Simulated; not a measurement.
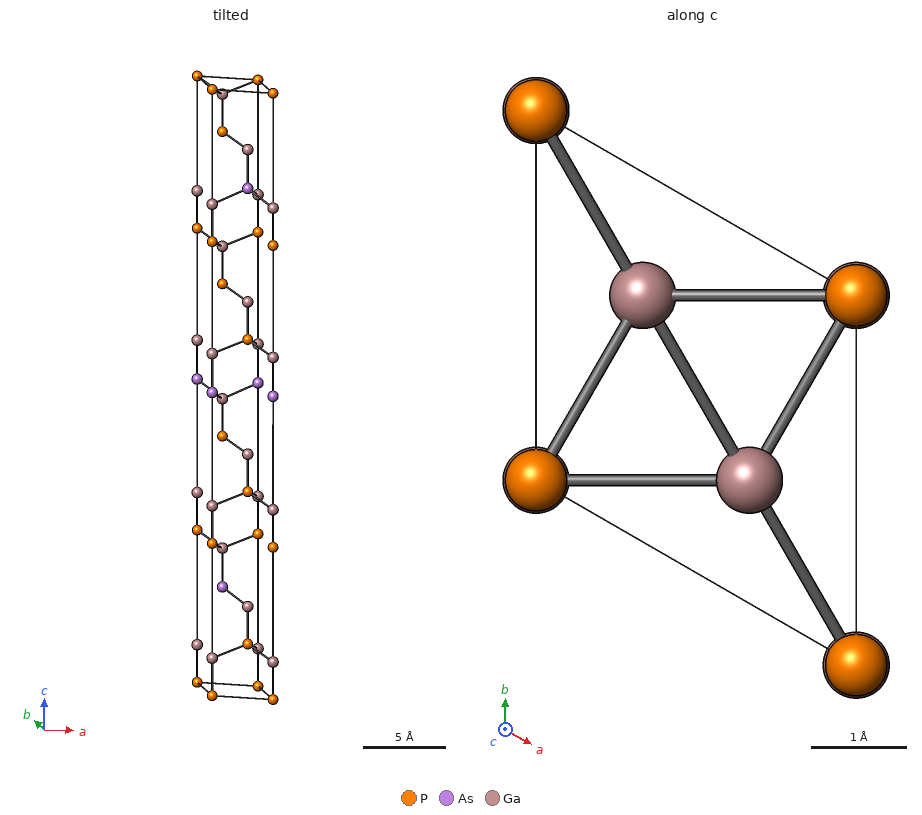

View slightly off an axis and along the c axis, drawn as a ball-and-stick model. The lines enclose the conventional unit cell; boundary atoms appear with their images.

Ga4AsP3, space group R3m (No. 160), a = 3.892 Å, b = 3.892 Å, c = 38.145 Å, α = 90.00°, β = 90.00°, γ = 120.00°. Starting structure: a structure type filled with these elements by a generator (whether the compound takes this form wasn't checked). Earlier steps of the study, as a rule a relaxation of our own, may have changed the cell and positions, so they can lie some per cent off the listed ones. A calculation with the program used it as input.

This one geometry was computed with an electronic-structure code (DFT, plane waves, PAW) at five levels of theory: r2SCAN, PBE with spin-orbit coupling, HSE06, PBE0 and PBE. It was relaxed beforehand with r2SCAN.

Which level gives the highest pressure at this volume, and what does that say about its equilibrium volume?

Highest: PBE with spin-orbit coupling (2.5 GPa) and PBE (2.6 GPa), which points to the largest equilibrium volume. Lowest, with the smallest volume: r2SCAN (0.0 GPa). Levels within 0.5 GPa of each other can't be told apart.

How does the band gap change with the level of theory?

PBE with spin-orbit coupling: a gap of 1.20 eV, direct; PBE: a gap of 1.28 eV, direct; r2SCAN: a gap of 1.67 eV, direct; HSE06: a gap of 2.08 eV, indirect; PBE0: a gap of 2.75 eV, indirect.

Collect the results in a table.

| level | cutoff (eV) | k-mesh of the run's cell | gap (eV) | pressure (GPa) |
| --- | --- | --- | --- | --- |
| r2SCAN | 500 | 8×8×8 | 1.67 | 0.0 |
| PBE with spin-orbit coupling | 420 | 8×8×8 | 1.20 | 2.5 |
| HSE06 | 420 | 4×4×4 | 2.08 | 0.9 |
| PBE0 | 420 | 4×4×4 | 2.75 | 0.6 |
| PBE | 420 | 8×8×8 | 1.28 | 2.6 |

Gaps are taken on the k-mesh, the band path or extra points of each run.

Run times: 5 timed runs behind this (inputs of 8 atoms) needed 26 s to 3.9 min of wall time each (median 2.4 min), on 4 threads of Arm Neoverse V2. Among them: PBE band structure, 26 s; r2SCAN single point, 32 s; HSE06 single point, 3.7 min; PBE0 single point, 3.9 min. Launch command: `dft run input.yaml --threads 4 --pin off --max-ram 6451MiB --backend cpu --events-out ev --progress --plain --runs-dir out`. Each time covers all that its run computed. The hosts were shared, and the program was a development build.
